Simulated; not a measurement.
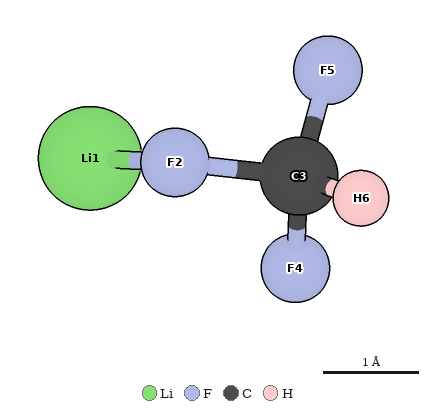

Starting structure of CHF3Li (charge +1) (coarse preliminary run). A ball-and-stick model, seen at a tilt.

Theory: RKS PBE-D4/def2-SVP.

The input:
```yaml
crystal:
  periodic: [false, false, false]
  atoms:
    - {symbol: Li, position_ang: [0.439500, 0.083800, -1.999100]}
    - {symbol: F, position_ang: [-0.830000, 0.308100, -0.625300]}
    - {symbol: C, position_ang: [-0.122700, -0.021700, 0.492100]}
    - {symbol: F, position_ang: [0.486600, -1.150900, 0.151600]}
    - {symbol: F, position_ang: [0.795500, 0.908100, 0.601500]}
    - {symbol: H, position_ang: [-0.768800, -0.127500, 1.379200]}
basis:
  gaussian: {orbitals: def2-SVP}
total_charge: 1
hamiltonian: {xc: pbe, dispersion: d4}
relax: {f_tol: 0.03, max_steps: 250}
```

Launched with:
```bash
dft run in.yaml --threads 4 --pin off --events-out ev --progress --plain --max-ram 9574MiB
```

### Predict the outcome.

The largest move after the best rigid fit is that of Li1, 0.59 Å. By element the largest moves are Li 0.59 Å, F 0.43 Å, H 0.28 Å, C 0.12 Å. Among the contacts that change: Li1–F5 2.751 → 3.374 Å, Li1–F4 2.480 → 1.998 Å, Li1–F2 1.884 → 2.001 Å, C3–F4 1.328 → 1.393 Å. New bonds form, among them: Li1–F4 (2.48 → 2.00 Å). Bond angles that change, for instance: Li1–F2–C3 102.7° → 96.6°, F2–C3–F5 105.1° → 109.4°, F4–C3–H6 113.2° → 110.6°. Among other motions, torsion angles change about F2–C3 by about 45°. The energy falls by 0.198 eV in 8 geometry steps. Largest force component: 1.2 eV/Å at the start, 0.0082 eV/Å at the end.

Step by step:

```csv
step,"E − E(0), eV","largest force component, eV/Å"
0,0.0000,1.1675
1,-0.0612,0.6851
2,-0.1003,0.4029
3,-0.1444,0.3153
4,-0.1689,0.4765
5,-0.1853,0.3722
6,-0.1920,0.6489
7,-0.1980,0.1378
8,-0.1983,0.0082
```

The structure at the end:

```xyz
6

Li    0.2063   -0.4575   -1.9957
F    -0.7086    0.6581   -0.6098
C    -0.0755    0.0924    0.4944
F     0.6627   -0.9242   -0.1077
F     0.7354    0.9614    1.0197
H    -0.8202   -0.3303    1.1992
```

The end point in the same view:

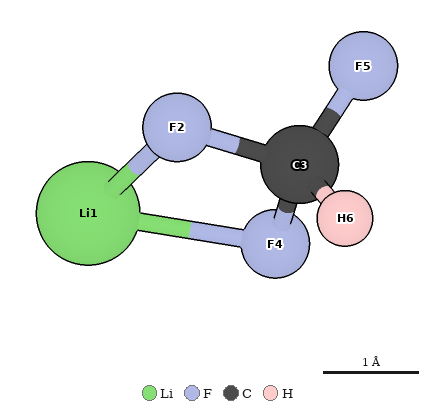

Cost: the run behind this (6 atoms in its input) took 5.5 s of wall time on 4 threads of Arm Neoverse V2. The host was shared, and the program was a development build.
